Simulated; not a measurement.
# H2OZn: the cost of one run

Program: an electronic-structure code, Gaussian basis. Level of theory: PBE0-D4/def2-TZVP structures, single points in def2-TZVPP, no counterpoise correction. These are calculated values, not measurements.

Levels: SPW92, PBE-D4, BLYP-D4, r2SCAN-D4, B97M-V, PBE0-D4, B3LYP-D4, r2SCAN0-D4, BHLYP-D4, CAM-B3LYP-D4, wB97X-V, wB97M-V, B2PLYP, PBE-QIDH, RPA on PBE, Hartree-Fock, MP2, CCSD, CCSD(T).

Cores are frozen in the correlated methods. The 3s and 3p shells of Cu and Zn are frozen; filled d shells are correlated. B3LYP uses VWN-RPA correlation. B2PLYP carries no dispersion term here.

94 further runs of the same task are left out: 94 set aside as unsound or not needed.

## (1) The system as given

The complex: 7 atoms, charge 0, spin multiplicity 1.

Atoms are counted from 1 here; the program's logs count them from 0.

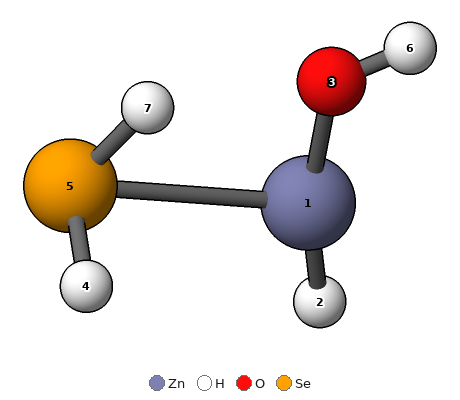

Start geometry, drawn with zinc blue, hydrogen white, oxygen red, selenium orange; atoms are numbered from 1 in the order of the file.

Geometry (Å):

```mol
H4OSeZn
  3D, bonds by distance, orders not assigned

  7  6  0  0  0  0  0  0  0  0999 V2000
    0.3024   -0.5191    1.0675 Zn  0  0
    0.3715   -0.1328    2.5450 H   0  0
    0.4824   -1.2888   -0.5654 O   0  0
   -0.2372    2.3103   -0.5659 H   0  0
   -1.3045    1.3081   -0.4593 Se  0  0
    1.0144   -2.0844   -0.6116 H   0  0
   -0.6289    0.4066   -1.4103 H   0  0
  1  2  8  0
  1  3  8  0
  1  5  8  0
  3  6  8  0
  4  5  8  0
  5  7  8  0
M  END
```

Its parts: ZnH2O holds atoms 1, 2, 3, 6; H2Se holds atoms 4, 5, 7. Each part counts its atoms afresh in its own runs.

## (2) Relaxing ZnH2O alone

Input file relax-a/in.yaml:

```yaml
crystal:
  periodic: [false, false, false]
  atoms:
    - {symbol: Zn, position_ang: [0.302350, -0.519063, 1.067489]}
    - {symbol: H, position_ang: [0.371483, -0.132822, 2.545021]}
    - {symbol: O, position_ang: [0.482358, -1.288843, -0.565409]}
    - {symbol: H, position_ang: [1.014431, -2.084397, -0.611598]}
basis:
  gaussian: {orbitals: def2-TZVP}
hamiltonian: {xc: pbe0, dispersion: d4}
relax: {f_tol: 0.005, max_steps: 200}
```

Started as:

```sh
> dft run in.yaml --threads 4 --pin off --events-out ev --progress --plain --max-ram 9574MiB
```

**Question.** How long does this run take on 4 threads of Arm Neoverse V1, shared host?

About 4.6 s.
